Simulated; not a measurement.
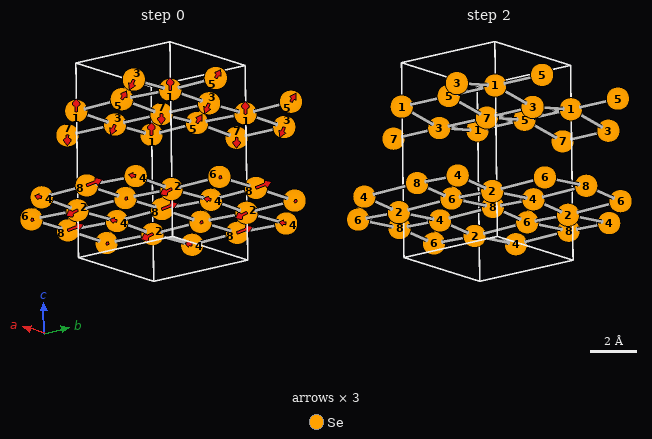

The structure of solid Se (a generated structure, set up in P1) (coarse preliminary run) before (left) and after (right) a relaxation, at one scale. The red arrows give the displacements (the part carried along by the change of the cell is left out), magnified 3 times.

The picture is a ball-and-stick view of the cell of the calculation, reduced to other axes, seen from a free direction. Lengths and directions refer to the drawn axes.

Level of theory: DFT PBE, scalar-relativistic, plane waves, PAW.

Input
```yaml
crystal:
  lattice:
    - [5.3371974741, 0.017859262, 0.0421394813]
    - [0.017859262, 5.2859101273, 0.0556427854]
    - [0.0693798028, 0.0916120787, 8.8160161016]
  atoms:
    - { symbol: Se, position: [0.0088908179, 0.007158226, 0.2451181021] }
    - { symbol: Se, position: [0.0071486187, 0.0022765203, 0.7557188452] }
    - { symbol: Se, position: [-0.0113036215, 0.4974563668, 0.2566417712] }
    - { symbol: Se, position: [-0.0009635884, 0.5179206508, 0.749163739] }
    - { symbol: Se, position: [0.504896418, -0.0172516277, 0.2422850809] }
    - { symbol: Se, position: [0.4900225123, -0.0058853811, 0.7505852023] }
    - { symbol: Se, position: [0.4988294693, 0.5021210549, 0.2557136817] }
    - { symbol: Se, position: [0.5024793737, 0.4962041901, 0.7447735777] }
basis:
  ecutwfc: 420
kpoints:
  mp_grid: { grid: [4, 4, 4] }
hamiltonian:
  xc: pbe
scf:
  occupations: { method: gaussian, width: 0.2 }
  lower_state_search: "off"
output:
  forces: true
  stress: true
  eigenvalues: true
relax:
  adjacent_minimum: "off"
  f_tol: 0.025
  max_steps: 60
  cell: { stress_tol: 0.25 }
```

Launched with:
```bash
dft run input.yaml --threads 1 --pin off --max-ram 2560MiB --backend cpu --events-out ev --progress --plain --runs-dir out
```

**Summarise the run.**

The run was cut off at its time limit before the relaxation converged, so the last structure is only a point on the way. Se8 moves most relative to the cell: 0.29 Å along [−3 2 1]. The volume changes by −0.2 %, with a 5.286 → 5.314 Å (+0.5 %), b 5.337 → 5.294 Å (−0.8 %), c 8.817 → 8.828 Å (+0.1 %), γ 89.6° → 89.8°. Among the contacts that change: Se2–Se8 3.750 → 3.328 Å, Se4–Se8 2.688 → 2.443 Å, Se6–Se8 2.655 → 2.885 Å, Se1–Se3 2.597 → 2.818 Å. Among the angles between lasting bonds that change: Se7–Se5–Se7 174.7° → 162.6°, Se3–Se1–Se3 173.6° → 162.6°, Se3–Se1–Se5 84.6° → 95.2°. The space group stays P1 (No. 1). After 2 geometry steps the energy has fallen by 29.9 meV per atom. Largest force component: 0.48 eV/Å at the start, 0.51 eV/Å at the end. The pressure goes from −0.36 to 0.79 GPa. Cost: 5.5 min on 1 thread of Intel(R) Xeon(R) Processor @ 2.50GHz (Skylake/Cascade Lake), on a shared host, peak memory 0.75 GiB.

Limits of the set-up: layers or molecules are held without a dispersion correction, so their spacing is unreliable.
